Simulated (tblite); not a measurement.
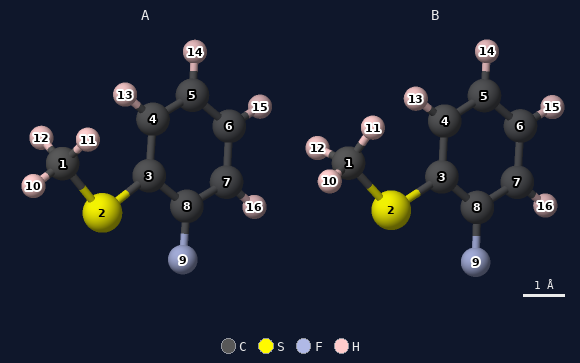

Two geometries of C7H7FS (charge +1, multiplicity 2), drawn at one scale. One is the start of a relaxation, the other its converged end. Style: ball-and-stick. Shown from a free direction.

Method: GFN2-xTB geometry optimisation, gas phase in tblite 0.8.0. 

Which one is relaxed?

Structure A is the relaxed one. Over 52 geometry steps the energy falls by 32.2 kJ/mol. The atom that moves furthest after the best rigid fit is H12 (0.43 Å). Largest moves by element: H 0.43 Å, F 0.18 Å, C 0.11 Å, S 0.07 Å. Near-neighbour distances that change, for instance: S2–C3 1.783 → 1.732 Å, C3–C8 1.377 → 1.420 Å, C1–H11 1.128 → 1.088 Å, C8–F9 1.358 → 1.326 Å. Among the angles between lasting bonds that change: S2–C3–C4 118.6° → 126.4°, C1–S2–C3 112.3° → 104.9°, S2–C1–H10 112.5° → 106.3°. Among other motions, torsion angles change about C1–S2 by about 20°.

Cost: the GFN2-xTB geometry optimisation behind this (16 atoms in its input) took 0.3 s of wall time on one thread of Arm Neoverse V2, with a peak memory of 0.18 GiB. The host was shared with other jobs, which can slow a run.
